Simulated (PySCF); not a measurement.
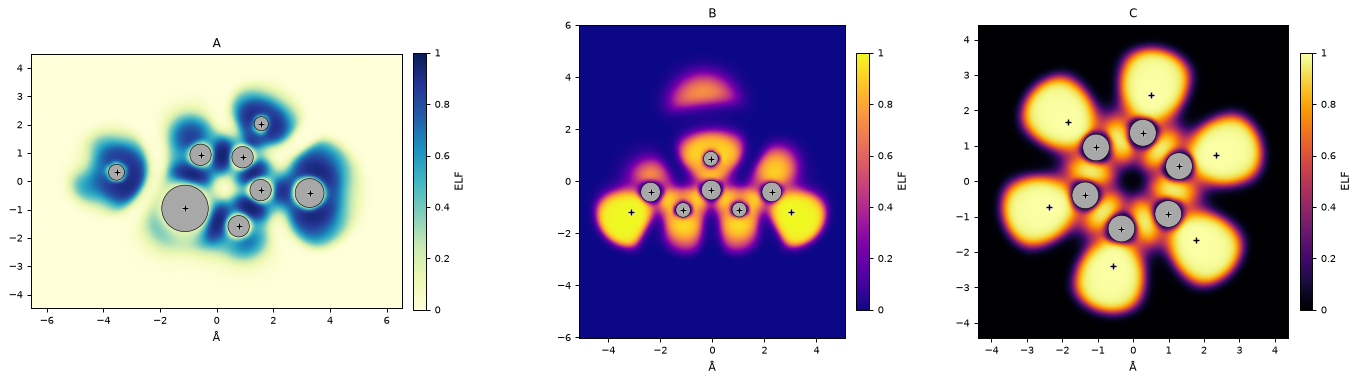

The ELF of 3 systems, each on a plane through atoms (crosses mark nuclei in the plane; grey discs cover the cores).

These are results of PySCF, PBE0-D3(BJ)/def2-SVP, SCF density, gas phase, scalar-relativistic core potentials on the heavy atoms, not measurements.

System 1: C$_{4}$H$_{6}$ClFGe···H$_{2}$O, the plane of atoms C3, C5 and Ge6. Geometry: GFN2-xTB.

```json
{"atom": "F", "x (Å)": "-2.0799", "y (Å)": "-0.5466", "z (Å)": "1.6029"}
{"atom": "C", "x (Å)": "-1.0350", "y (Å)": "-0.2856", "z (Å)": "0.7824"}
{"atom": "C", "x (Å)": "-0.0278", "y (Å)": "-1.1349", "z (Å)": "0.6307"}
{"atom": "Cl", "x (Å)": "0.0358", "y (Å)": "-2.6532", "z (Å)": "1.4688"}
{"atom": "C", "x (Å)": "1.1037", "y (Å)": "-0.7953", "z (Å)": "-0.2797"}
{"atom": "Ge", "x (Å)": "0.5274", "y (Å)": "0.9427", "z (Å)": "-1.0770"}
{"atom": "C", "x (Å)": "-1.0852", "y (Å)": "1.0184", "z (Å)": "0.0653"}
{"atom": "H", "x (Å)": "2.0272", "y (Å)": "-0.7257", "z (Å)": "0.2966"}
{"atom": "H", "x (Å)": "1.2484", "y (Å)": "-1.5973", "z (Å)": "-1.0038"}
{"atom": "H", "x (Å)": "1.5431", "y (Å)": "2.0203", "z (Å)": "-0.8413"}
{"atom": "H", "x (Å)": "0.2733", "y (Å)": "0.8112", "z (Å)": "-2.5466"}
{"atom": "H", "x (Å)": "-1.0670", "y (Å)": "1.8386", "z (Å)": "0.7836"}
{"atom": "H", "x (Å)": "-2.0168", "y (Å)": "1.1053", "z (Å)": "-0.4922"}
{"atom": "O", "x (Å)": "-0.6621", "y (Å)": "3.2408", "z (Å)": "-1.9640"}
{"atom": "H", "x (Å)": "-0.7703", "y (Å)": "4.0312", "z (Å)": "-1.4314"}
{"atom": "H", "x (Å)": "-0.6847", "y (Å)": "3.5046", "z (Å)": "-2.8859"}
```

System 2: H$_{2}$InO$_{4}$P···C$_{3}$H$_{6}$O$_{3}$···C$_{3}$H$_{6}$O$_{3}$, the plane of atoms C23, O25 and C26. Geometry: GFN2-xTB; core potentials replace the inner electrons of In.

```xyz
32

In   -0.6699   -1.9738   -2.4928
O    -0.3317    2.2440   -2.2659
P     0.3632    0.8113   -2.2796
O     0.1394    0.1176   -3.5987
O     1.8947    1.2362   -2.1493
O    -0.0450    0.0034   -1.0878
H    -1.1958    2.1991   -1.8345
H     2.3360    1.2172   -3.0021
C    -2.6784   -0.5715    0.4960
O    -2.8279   -0.8477   -0.8954
C    -2.8140    0.2111   -1.6905
O    -2.7968    1.3575   -1.3306
O    -2.9029   -0.2038   -2.9453
C    -2.9512    0.8022   -3.9588
H    -1.6585   -0.2321    0.6896
H    -2.8810   -1.5044    1.0026
H    -3.3833    0.2027    0.7996
H    -1.9317    1.0068   -4.2711
H    -3.4295    1.7122   -3.5756
H    -3.5357    0.3843   -4.7857
C     2.8857   -1.4212   -0.1822
O     3.4278   -1.0987   -1.4667
C     2.7763   -1.5649   -2.5084
O     1.9024   -2.3970   -2.4748
O     3.2677   -1.0461   -3.6198
C     2.6546   -1.4713   -4.8378
H     1.8920   -0.9772   -0.0820
H     3.5673   -0.9750    0.5303
H     2.8248   -2.5099   -0.0499
H     3.2229   -1.0038   -5.6341
H     1.6101   -1.1451   -4.8653
H     2.6969   -2.5616   -4.9154
```

System 3: CHF$_{2}$I···C$_{6}$H$_{6}$ (SMILES FC(F)I.c1ccccc1), the plane of atoms C9, C10 and C11. Geometry: GFN2-xTB; core potentials replace the inner electrons of I.

```xyz
17

I     1.8572    0.7875    0.0553
C     0.2830    0.1986    1.4083
F     0.4494   -1.0717    1.7745
F    -0.8979    0.2932    0.8007
H     0.3037    0.8516    2.2889
C    -0.1116    3.7639    1.4146
C    -1.3718    3.3664    1.8297
C    -1.5517    2.8481    3.1019
C    -0.4697    2.7263    3.9595
C     0.7922    3.1231    3.5437
C     0.9708    3.6436    2.2717
H     0.0280    4.1707    0.4241
H    -2.2147    3.4602    1.1619
H    -2.5349    2.5392    3.4253
H    -0.6108    2.3250    4.9530
H     1.6352    3.0299    4.2129
H     1.9523    3.9571    1.9487
```

Match each panel to its system.

Answer. Panel A is system 1, C$_{4}$H$_{6}$ClFGe···H$_{2}$O: the plane holds F, C, Cl, Ge and O. Ge6···O14 (2.74 Å): the ELF dips to about 0.05 between them. Panel B is system 2, H$_{2}$InO$_{4}$P···C$_{3}$H$_{6}$O$_{3}$···C$_{3}$H$_{6}$O$_{3}$: the plane holds C, O and H. C–O (1.21 Å): the ELF peaks at about 0.85 between the atoms (a short, multiple covalent bond). Panel C is system 3, CHF$_{2}$I···C$_{6}$H$_{6}$: the plane holds C and H. C–C (1.39 Å): the ELF peaks at about 0.95 between the atoms: a covalent bond.

Timing: 3 timed runs behind this (inputs of 16 to 32 atoms) needed 50 s to 7 min of wall time each, on one thread of various AMD EPYC, Arm Neoverse and Intel Xeon processors. The hosts were shared with other jobs, which can slow a run.
